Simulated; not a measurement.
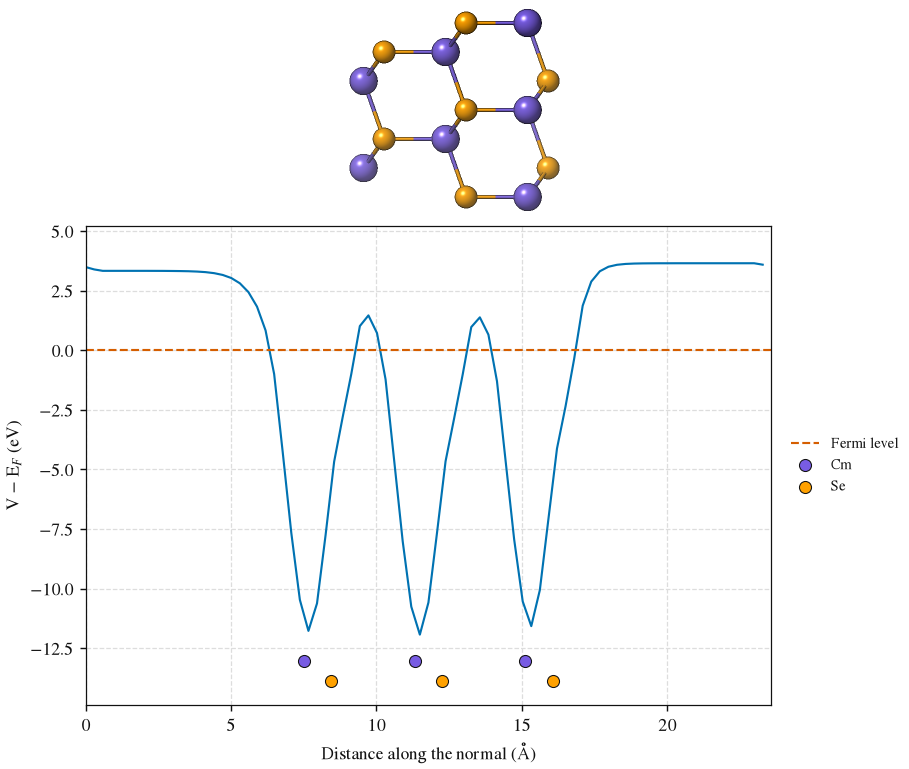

Plane-averaged electrostatic potential energy of an electron across the slab; circles at the bottom mark the heights of the atoms. The structure is drawn too.

System: a (111) slab cut from CmSe (F-43m), unrelaxed, ended by Se above and Cm below, 6 atoms in the cell; a = 4.67 Å, b = 4.67 Å, c = 23.58 Å, α = 90.00°, β = 90.00°, γ = 120.00°.

DFT PBE+U, scalar-relativistic, plane waves, PAW, Ueff = 4 eV on Cm f, spin-polarised, 6×6×1 k mesh, Gaussian smearing of 0.1 eV.

### Read off the work function of each face.

The work function is 3.65 eV at the right face and 3.33 eV at the left.

### Do the two faces differ, and what does that say about the slab's dipole?

The vacuum levels differ by 0.32 eV, so the slab carries a dipole along its normal.

### How thick are slab and vacuum?

The outermost atoms are 8.6 Å apart, which leaves 15.0 Å of vacuum in a cell 23.6 Å high.

The run may have settled in a state above the lowest, so this need not be the ground state. Spin-orbit coupling is left out, which matters for Cm.

The PBE+U single point behind this (6 atoms in its input) took 27 s (wall time) on 4 threads of Arm Neoverse V1, with a peak memory of 1.2 GiB. Launch command: `dft run input.yaml --threads 4 --pin off --max-ram 10240MiB --backend cpu --events-out ev --progress --plain --runs-dir out`. The host was shared, and the program was a development build.
